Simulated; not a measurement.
# Molecular dynamics of BPNH$_{7}$ (part 1 of 3)

- system: BPNH$_{7}$
- method: RKS r2SCAN/def2-SVP

It belongs to a series of runs on one base structure; here: dynamics from the highest image of the converged band.

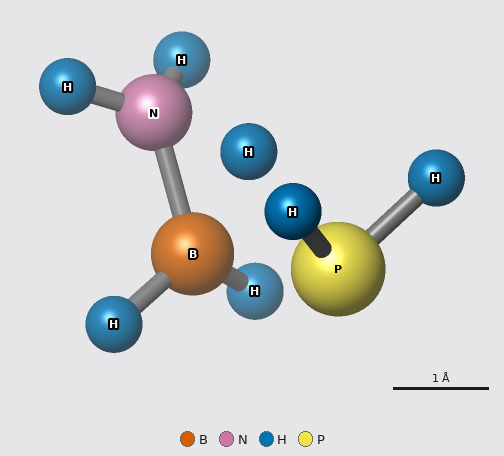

The starting structure (ball-and-stick view, seen at a tilt).

Input file
```yaml
crystal:
  periodic: [false, false, false]
  atoms:
    - { symbol: B, position_ang: [0.032006, 0.19229, 0.398939] }
    - { symbol: "N", position_ang: [-0.071714, -0.218193, 1.883315] }
    - { symbol: H, position_ang: [-0.841738, -0.811766, 2.174243] }
    - { symbol: H, position_ang: [0.782836, -0.391789, 2.402453] }
    - { symbol: H, position_ang: [1.15885, 0.266945, -0.038709] }
    - { symbol: H, position_ang: [-0.843467, -0.241012, -0.316686] }
    - { symbol: P, position_ang: [-0.493727, 2.32314, 0.302468] }
    - { symbol: H, position_ang: [-1.740127, 2.546319, 0.964578] }
    - { symbol: H, position_ang: [0.290176, 3.055872, 1.245954] }
    - { symbol: H, position_ang: [-0.363796, 1.136494, 1.510047] }
basis:
  gaussian: { orbitals: def2-SVP }
hamiltonian:
  xc: r2scan
md:
  timestep: 0.5
  n_steps: 200
  ensemble: nve
  temperature: 300.0
  initial_velocities: maxwell_boltzmann
  seed: 6752
```

Launched with:
```bash
dft run input.yaml --threads 2 --pin off --max-ram 3072MiB --backend cpu --events-out ev --progress --plain --runs-dir out
```

What the program printed
```
Engine: dft, x86_64-unknown-linux-gnu
Functional definition: r2SCAN
  parameter k0 = 0.174
  parameter k1 = 0.065
  parameter a1 = 4.9479
  exchange = r2scan_x(k0 = k0, k1 = k1, a1 = a1)
  correlation = r2scan_c
939 factors; their error is unknown
mean field evaluation 1: about -11554.9877 eV, gradient 5.2e1 eV
mean field evaluation 2: about -11539.2191 eV, gradient 9.1e1 eV
mean field evaluation 4: about -11561.1365 eV, gradient 5.0e0 eV
mean field evaluation 8: about -11561.2218 eV, gradient 5.1e-2 eV
mean field evaluation 16: about -11561.1937 eV, gradient 1.1e-5 eV
mean field -11561.19373215 eV, -424.8660331980 hartree, gradient 1.1e-5 eV, S^2 0.000000; 0 other end points of the search recorded, 0 dependent functions left out
the calculation of the forces begins
reference -11561.19374157 eV, -424.8660335441 hartree; 17, 17 occupied and 64, 64 virtual orbitals, 939 factors
md step     0: t =     0.00 fs  T =   300.0 K  F+E_penalty+E_count = -11561.19373215 eV  E_kin = 0.310224 eV  conserved = -11560.88350815 eV  (26 SCF iters)
these checks for a lower state are left out or cut short: starts, cluster_reference, orbital_swaps, neighbouring_geometries, increment
939 factors; their error is unknown
mean field -11561.18461669 eV, -424.8656982110 hartree, gradient 2.2e-5 eV, S^2 0.000000; 0 other end points of the search recorded, 0 dependent functions left out
the calculation of the forces begins
reference -11561.18462611 eV, -424.8656985571 hartree; 17, 17 occupied and 64, 64 virtual orbitals, 939 factors
md step     1: t =     0.50 fs  T =   291.3 K  F+E_penalty+E_count = -11561.18461669 eV  E_kin = 0.301271 eV  conserved = -11560.88334590 eV  (28 SCF iters)
[... from here on the SCF iterations and repeated set-up lines of each step are left out, up to the last step ...]
md step     2: t =     1.00 fs  T =   267.8 K  F+E_penalty+E_count = -11561.15985061 eV  E_kin = 0.276917 eV  conserved = -11560.88293336 eV  (28 SCF iters)
md step     3: t =     1.50 fs  T =   235.4 K  F+E_penalty+E_count = -11561.12583568 eV  E_kin = 0.243431 eV  conserved = -11560.88240436 eV  (28 SCF iters)
md step     4: t =     2.00 fs  T =   202.0 K  F+E_penalty+E_count = -11561.09078765 eV  E_kin = 0.208849 eV  conserved = -11560.88193899 eV  (28 SCF iters)
md step     5: t =     2.50 fs  T =   174.3 K  F+E_penalty+E_count = -11561.06195986 eV  E_kin = 0.180281 eV  conserved = -11560.88167893 eV  (28 SCF iters)
md step     6: t =     3.00 fs  T =   156.5 K  F+E_penalty+E_count = -11561.04347499 eV  E_kin = 0.161820 eV  conserved = -11560.88165541 eV  (28 SCF iters)
md step     7: t =     3.50 fs  T =   148.9 K  F+E_penalty+E_count = -11561.03580621 eV  E_kin = 0.154012 eV  conserved = -11560.88179460 eV  (28 SCF iters)
md step     8: t =     4.00 fs  T =   149.8 K  F+E_penalty+E_count = -11561.03684939 eV  E_kin = 0.154863 eV  conserved = -11560.88198677 eV  (28 SCF iters)
md step     9: t =     4.50 fs  T =   156.1 K  F+E_penalty+E_count = -11561.04358682 eV  E_kin = 0.161432 eV  conserved = -11560.88215443 eV  (28 SCF iters)
md step    10: t =     5.00 fs  T =   165.4 K  F+E_penalty+E_count = -11561.05331502 eV  E_kin = 0.171040 eV  conserved = -11560.88227495 eV  (29 SCF iters)
md step    11: t =     5.50 fs  T =   175.7 K  F+E_penalty+E_count = -11561.06405584 eV  E_kin = 0.181693 eV  conserved = -11560.88236334 eV  (28 SCF iters)
md step    12: t =     6.00 fs  T =   185.6 K  F+E_penalty+E_count = -11561.07437151 eV  E_kin = 0.191927 eV  conserved = -11560.88244444 eV  (28 SCF iters)
md step    13: t =     6.50 fs  T =   193.9 K  F+E_penalty+E_count = -11561.08300523 eV  E_kin = 0.200474 eV  conserved = -11560.88253084 eV  (28 SCF iters)
md step    14: t =     7.00 fs  T =   199.3 K  F+E_penalty+E_count = -11561.08869213 eV  E_kin = 0.206079 eV  conserved = -11560.88261267 eV  (28 SCF iters)
md step    15: t =     7.50 fs  T =   200.8 K  F+E_penalty+E_count = -11561.09031098 eV  E_kin = 0.207653 eV  conserved = -11560.88265797 eV  (28 SCF iters)
md step    16: t =     8.00 fs  T =   198.0 K  F+E_penalty+E_count = -11561.08737528 eV  E_kin = 0.204753 eV  conserved = -11560.88262263 eV  (28 SCF iters)
md step    17: t =     8.50 fs  T =   191.7 K  F+E_penalty+E_count = -11561.08069295 eV  E_kin = 0.198220 eV  conserved = -11560.88247273 eV  (28 SCF iters)
md step    18: t =     9.00 fs  T =   184.4 K  F+E_penalty+E_count = -11561.07286424 eV  E_kin = 0.190656 eV  conserved = -11560.88220840 eV  (28 SCF iters)
md step    19: t =     9.50 fs  T =   180.2 K  F+E_penalty+E_count = -11561.06823632 eV  E_kin = 0.186353 eV  conserved = -11560.88188303 eV  (28 SCF iters)
md step    20: t =    10.00 fs  T =   184.2 K  F+E_penalty+E_count = -11561.07203717 eV  E_kin = 0.190435 eV  conserved = -11560.88160178 eV  (28 SCF iters)
md step    21: t =    10.50 fs  T =   200.4 K  F+E_penalty+E_count = -11561.08872955 eV  E_kin = 0.207239 eV  conserved = -11560.88149058 eV  (28 SCF iters)
md step    22: t =    11.00 fs  T =   230.6 K  F+E_penalty+E_count = -11561.12007357 eV  E_kin = 0.238436 eV  conserved = -11560.88163789 eV  (28 SCF iters)
md step    23: t =    11.50 fs  T =   272.5 K  F+E_penalty+E_count = -11561.16378318 eV  E_kin = 0.281747 eV  conserved = -11560.88203616 eV  (28 SCF iters)
md step    24: t =    12.00 fs  T =   320.2 K  F+E_penalty+E_count = -11561.21365769 eV  E_kin = 0.331093 eV  conserved = -11560.88256472 eV  (29 SCF iters)
md step    25: t =    12.50 fs  T =   365.9 K  F+E_penalty+E_count = -11561.26142555 eV  E_kin = 0.378383 eV  conserved = -11560.88304251 eV  (28 SCF iters)
md step    26: t =    13.00 fs  T =   402.5 K  F+E_penalty+E_count = -11561.29952431 eV  E_kin = 0.416207 eV  conserved = -11560.88331749 eV  (28 SCF iters)
md step    27: t =    13.50 fs  T =   425.6 K  F+E_penalty+E_count = -11561.32347796 eV  E_kin = 0.440147 eV  conserved = -11560.88333089 eV  (28 SCF iters)
md step    28: t =    14.00 fs  T =   435.0 K  F+E_penalty+E_count = -11561.33289528 eV  E_kin = 0.449779 eV  conserved = -11560.88311639 eV  (28 SCF iters)
md step    29: t =    14.50 fs  T =   433.5 K  F+E_penalty+E_count = -11561.33102311 eV  E_kin = 0.448261 eV  conserved = -11560.88276250 eV  (28 SCF iters)
md step    30: t =    15.00 fs  T =   426.5 K  F+E_penalty+E_count = -11561.32340558 eV  E_kin = 0.441037 eV  conserved = -11560.88236877 eV  (28 SCF iters)
md step    31: t =    15.50 fs  T =   420.0 K  F+E_penalty+E_count = -11561.31629881 eV  E_kin = 0.434276 eV  conserved = -11560.88202235 eV  (28 SCF iters)
md step    32: t =    16.00 fs  T =   419.2 K  F+E_penalty+E_count = -11561.31525236 eV  E_kin = 0.433464 eV  conserved = -11560.88178814 eV  (28 SCF iters)
md step    33: t =    16.50 fs  T =   427.8 K  F+E_penalty+E_count = -11561.32403972 eV  E_kin = 0.442333 eV  conserved = -11560.88170635 eV  (28 SCF iters)
md step    34: t =    17.00 fs  T =   447.0 K  F+E_penalty+E_count = -11561.34400874 eV  E_kin = 0.462222 eV  conserved = -11560.88178718 eV  (28 SCF iters)
md step    35: t =    17.50 fs  T =   475.7 K  F+E_penalty+E_count = -11561.37393760 eV  E_kin = 0.491934 eV  conserved = -11560.88200397 eV  (28 SCF iters)
md step    36: t =    18.00 fs  T =   510.8 K  F+E_penalty+E_count = -11561.41048344 eV  E_kin = 0.528190 eV  conserved = -11560.88229362 eV  (28 SCF iters)
md step    37: t =    18.50 fs  T =   547.9 K  F+E_penalty+E_count = -11561.44919151 eV  E_kin = 0.566619 eV  conserved = -11560.88257274 eV  (28 SCF iters)
md step    38: t =    19.00 fs  T =   583.1 K  F+E_penalty+E_count = -11561.48578646 eV  E_kin = 0.603014 eV  conserved = -11560.88277247 eV  (27 SCF iters)
md step    39: t =    19.50 fs  T =   613.4 K  F+E_penalty+E_count = -11561.51721714 eV  E_kin = 0.634344 eV  conserved = -11560.88287310 eV  (28 SCF iters)
md step    40: t =    20.00 fs  T =   637.3 K  F+E_penalty+E_count = -11561.54195123 eV  E_kin = 0.659042 eV  conserved = -11560.88290937 eV  (28 SCF iters)
md step    41: t =    20.50 fs  T =   654.3 K  F+E_penalty+E_count = -11561.55948152 eV  E_kin = 0.676557 eV  conserved = -11560.88292479 eV  (28 SCF iters)
md step    42: t =    21.00 fs  T =   664.1 K  F+E_penalty+E_count = -11561.56969823 eV  E_kin = 0.686782 eV  conserved = -11560.88291629 eV  (28 SCF iters)
md step    43: t =    21.50 fs  T =   667.4 K  F+E_penalty+E_count = -11561.57294396 eV  E_kin = 0.690120 eV  conserved = -11560.88282358 eV  (28 SCF iters)
md step    44: t =    22.00 fs  T =   665.6 K  F+E_penalty+E_count = -11561.57086093 eV  E_kin = 0.688269 eV  conserved = -11560.88259215 eV  (28 SCF iters)
md step    45: t =    22.50 fs  T =   662.3 K  F+E_penalty+E_count = -11561.56715131 eV  E_kin = 0.684908 eV  conserved = -11560.88224326 eV  (28 SCF iters)
md step    46: t =    23.00 fs  T =   662.8 K  F+E_penalty+E_count = -11561.56723684 eV  E_kin = 0.685353 eV  conserved = -11560.88188400 eV  (28 SCF iters)
md step    47: t =    23.50 fs  T =   672.1 K  F+E_penalty+E_count = -11561.57666519 eV  E_kin = 0.695020 eV  conserved = -11560.88164544 eV  (28 SCF iters)
md step    48: t =    24.00 fs  T =   693.9 K  F+E_penalty+E_count = -11561.59914804 eV  E_kin = 0.717545 eV  conserved = -11560.88160348 eV  (28 SCF iters)
md step    49: t =    24.50 fs  T =   728.8 K  F+E_penalty+E_count = -11561.63537617 eV  E_kin = 0.753629 eV  conserved = -11560.88174741 eV  (28 SCF iters)
md step    50: t =    25.00 fs  T =   774.7 K  F+E_penalty+E_count = -11561.68311483 eV  E_kin = 0.801109 eV  conserved = -11560.88200588 eV  (28 SCF iters)
md step    51: t =    25.50 fs  T =   827.7 K  F+E_penalty+E_count = -11561.73824032 eV  E_kin = 0.855943 eV  conserved = -11560.88229691 eV  (28 SCF iters)
md step    52: t =    26.00 fs  T =   883.3 K  F+E_penalty+E_count = -11561.79600563 eV  E_kin = 0.913445 eV  conserved = -11560.88256016 eV  (28 SCF iters)
md step    53: t =    26.50 fs  T =   937.3 K  F+E_penalty+E_count = -11561.85203986 eV  E_kin = 0.969282 eV  conserved = -11560.88275804 eV  (28 SCF iters)
md step    54: t =    27.00 fs  T =   986.5 K  F+E_penalty+E_count = -11561.90302308 eV  E_kin = 1.020161 eV  conserved = -11560.88286232 eV  (28 SCF iters)
md step    55: t =    27.50 fs  T =  1029.3 K  F+E_penalty+E_count = -11561.94719584 eV  E_kin = 1.064349 eV  conserved = -11560.88284729 eV  (28 SCF iters)
md step    56: t =    28.00 fs  T =  1065.7 K  F+E_penalty+E_count = -11561.98476128 eV  E_kin = 1.102056 eV  conserved = -11560.88270522 eV  (28 SCF iters)
md step    57: t =    28.50 fs  T =  1098.1 K  F+E_penalty+E_count = -11562.01795045 eV  E_kin = 1.135478 eV  conserved = -11560.88247264 eV  (28 SCF iters)
md step    58: t =    29.00 fs  T =  1129.6 K  F+E_penalty+E_count = -11562.05038492 eV  E_kin = 1.168147 eV  conserved = -11560.88223835 eV  (27 SCF iters)
md step    59: t =    29.50 fs  T =  1163.9 K  F+E_penalty+E_count = -11562.08567667 eV  E_kin = 1.203571 eV  conserved = -11560.88210572 eV  (28 SCF iters)
md step    60: t =    30.00 fs  T =  1202.7 K  F+E_penalty+E_count = -11562.12585173 eV  E_kin = 1.243722 eV  conserved = -11560.88212930 eV  (29 SCF iters)
md step    61: t =    30.50 fs  T =  1245.8 K  F+E_penalty+E_count = -11562.17052390 eV  E_kin = 1.288241 eV  conserved = -11560.88228285 eV  (28 SCF iters)
md step    62: t =    31.00 fs  T =  1290.8 K  F+E_penalty+E_count = -11562.21728131 eV  E_kin = 1.334792 eV  conserved = -11560.88248975 eV  (29 SCF iters)
md step    63: t =    31.50 fs  T =  1334.7 K  F+E_penalty+E_count = -11562.26285253 eV  E_kin = 1.380171 eV  conserved = -11560.88268172 eV  (29 SCF iters)
md step    64: t =    32.00 fs  T =  1374.5 K  F+E_penalty+E_count = -11562.30418588 eV  E_kin = 1.421354 eV  conserved = -11560.88283211 eV  (29 SCF iters)
md step    65: t =    32.50 fs  T =  1408.0 K  F+E_penalty+E_count = -11562.33892983 eV  E_kin = 1.455986 eV  conserved = -11560.88294391 eV  (28 SCF iters)
md step    66: t =    33.00 fs  T =  1433.6 K  F+E_penalty+E_count = -11562.36544404 eV  E_kin = 1.482424 eV  conserved = -11560.88301994 eV  (28 SCF iters)
md step    67: t =    33.50 fs  T =  1450.3 K  F+E_penalty+E_count = -11562.38276147 eV  E_kin = 1.499714 eV  conserved = -11560.88304707 eV  (28 SCF iters)
md step    68: t =    34.00 fs  T =  1458.1 K  F+E_penalty+E_count = -11562.39074840 eV  E_kin = 1.507745 eV  conserved = -11560.88300294 eV  (28 SCF iters)
md step    69: t =    34.50 fs  T =  1457.8 K  F+E_penalty+E_count = -11562.39037402 eV  E_kin = 1.507494 eV  conserved = -11560.88287956 eV  (28 SCF iters)
md step    70: t =    35.00 fs  T =  1451.6 K  F+E_penalty+E_count = -11562.38375423 eV  E_kin = 1.501047 eV  conserved = -11560.88270720 eV  (28 SCF iters)
md step    71: t =    35.50 fs  T =  1442.0 K  F+E_penalty+E_count = -11562.37367864 eV  E_kin = 1.491133 eV  conserved = -11560.88254518 eV  (28 SCF iters)
md step    72: t =    36.00 fs  T =  1431.5 K  F+E_penalty+E_count = -11562.36275514 eV  E_kin = 1.480313 eV  conserved = -11560.88244262 eV  (28 SCF iters)
md step    73: t =    36.50 fs  T =  1421.8 K  F+E_penalty+E_count = -11562.35270386 eV  E_kin = 1.470299 eV  conserved = -11560.88240518 eV  (28 SCF iters)
md step    74: t =    37.00 fs  T =  1413.7 K  F+E_penalty+E_count = -11562.34429081 eV  E_kin = 1.461901 eV  conserved = -11560.88238941 eV  (28 SCF iters)
md step    75: t =    37.50 fs  T =  1407.6 K  F+E_penalty+E_count = -11562.33792875 eV  E_kin = 1.455582 eV  conserved = -11560.88234717 eV  (28 SCF iters)
md step    76: t =    38.00 fs  T =  1404.2 K  F+E_penalty+E_count = -11562.33432560 eV  E_kin = 1.452048 eV  conserved = -11560.88227761 eV  (28 SCF iters)
md step    77: t =    38.50 fs  T =  1404.3 K  F+E_penalty+E_count = -11562.33443844 eV  E_kin = 1.452201 eV  conserved = -11560.88223719 eV  (28 SCF iters)
md step    78: t =    39.00 fs  T =  1408.4 K  F+E_penalty+E_count = -11562.33866500 eV  E_kin = 1.456385 eV  conserved = -11560.88227963 eV  (27 SCF iters)
md step    79: t =    39.50 fs  T =  1415.4 K  F+E_penalty+E_count = -11562.34607878 eV  E_kin = 1.463677 eV  conserved = -11560.88240147 eV  (28 SCF iters)
md step    80: t =    40.00 fs  T =  1423.5 K  F+E_penalty+E_count = -11562.35453774 eV  E_kin = 1.472002 eV  conserved = -11560.88253561 eV  (28 SCF iters)
md step    81: t =    40.50 fs  T =  1430.4 K  F+E_penalty+E_count = -11562.36171100 eV  E_kin = 1.479105 eV  conserved = -11560.88260632 eV  (28 SCF iters)
md step    82: t =    41.00 fs  T =  1434.8 K  F+E_penalty+E_count = -11562.36625046 eV  E_kin = 1.483669 eV  conserved = -11560.88258105 eV  (28 SCF iters)
md step    83: t =    41.50 fs  T =  1436.9 K  F+E_penalty+E_count = -11562.36833399 eV  E_kin = 1.485857 eV  conserved = -11560.88247721 eV  (28 SCF iters)
md step    84: t =    42.00 fs  T =  1438.1 K  F+E_penalty+E_count = -11562.36941058 eV  E_kin = 1.487068 eV  conserved = -11560.88234292 eV  (28 SCF iters)
md step    85: t =    42.50 fs  T =  1440.2 K  F+E_penalty+E_count = -11562.37147014 eV  E_kin = 1.489246 eV  conserved = -11560.88222444 eV  (28 SCF iters)
md step    86: t =    43.00 fs  T =  1444.9 K  F+E_penalty+E_count = -11562.37628852 eV  E_kin = 1.494135 eV  conserved = -11560.88215379 eV  (28 SCF iters)
md step    87: t =    43.50 fs  T =  1453.2 K  F+E_penalty+E_count = -11562.38490021 eV  E_kin = 1.502755 eV  conserved = -11560.88214525 eV  (28 SCF iters)
md step    88: t =    44.00 fs  T =  1465.2 K  F+E_penalty+E_count = -11562.39734506 eV  E_kin = 1.515143 eV  conserved = -11560.88220203 eV  (28 SCF iters)
md step    89: t =    44.50 fs  T =  1479.9 K  F+E_penalty+E_count = -11562.41262724 eV  E_kin = 1.530310 eV  conserved = -11560.88231675 eV  (28 SCF iters)
md step    90: t =    45.00 fs  T =  1495.4 K  F+E_penalty+E_count = -11562.42887370 eV  E_kin = 1.546409 eV  conserved = -11560.88246515 eV  (28 SCF iters)
```

Cost: the r2SCAN/def2-SVP dynamics run behind this (10 atoms in its input) took 2.2 min (wall time) on 2 threads of AMD EPYC 9R45 (Zen 5), with a peak memory of 0.16 GiB. The host was shared with other jobs. The program was a development build.
